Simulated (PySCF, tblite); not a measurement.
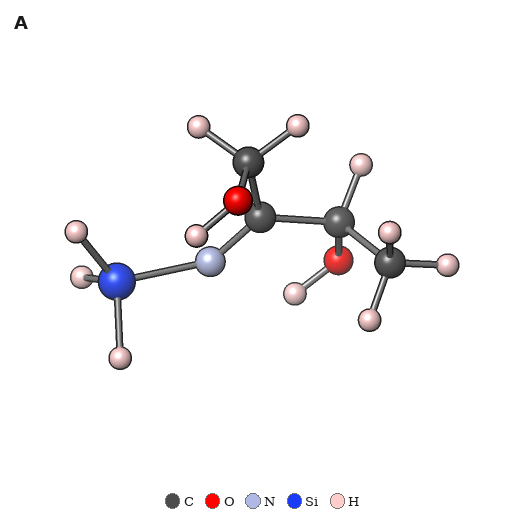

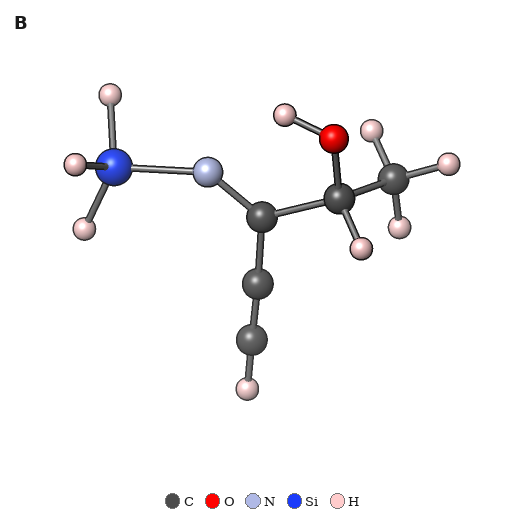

Two related species, optimised with GFN2-xTB; properties computed with PySCF 2.14.0. Both: charge 0, singlet.

**Identify both.**

A is C4H11NO2Si (C[C@@H](O)/C(CO)=N/[SiH3]), B is C5H9NOSi (C#C/C(=N\[SiH3])[C@@H](C)O).

Compare them. With PBE0/pcSseg-1: dipole moment (D), HOMO–LUMO gap (eV), HOMO energy (Kohn–Sham orbital) (eV), shielding of Si (ppm), Hirshfeld charge of Si (e), IAO charge of Si (e). With GFN2-xTB: mean Si–H length (Å), mean Si–N length (Å).

```csv
quantity,A,B
dipole moment (D),1.90,3.11
HOMO–LUMO gap (eV),6.19,5.80
HOMO energy (Kohn–Sham orbital) (eV),−7.23,−7.64
shielding of Si (ppm),417.9,410.0
Hirshfeld charge of Si (e),0.34,0.35
IAO charge of Si (e),0.72,0.75
mean Si–H length (Å),1.464,1.463
mean Si–N length (Å),1.716,1.717
```

Each is one conformer, and GFN2-xTB frequency runs at these geometries show minima.

The geometry is semi-empirical. Around Si such bond lengths and angles can be off by a tenth of an ångström or more and by several degrees, and values that hang on the shape move with them.

Wall-clock times with 17 to 19 atoms in the input: PBE0/pcSseg-1 NMR shielding in PySCF (2 runs), 66 to 71 s each. They ran on one thread of Arm Neoverse N1. The hosts were shared with other jobs.
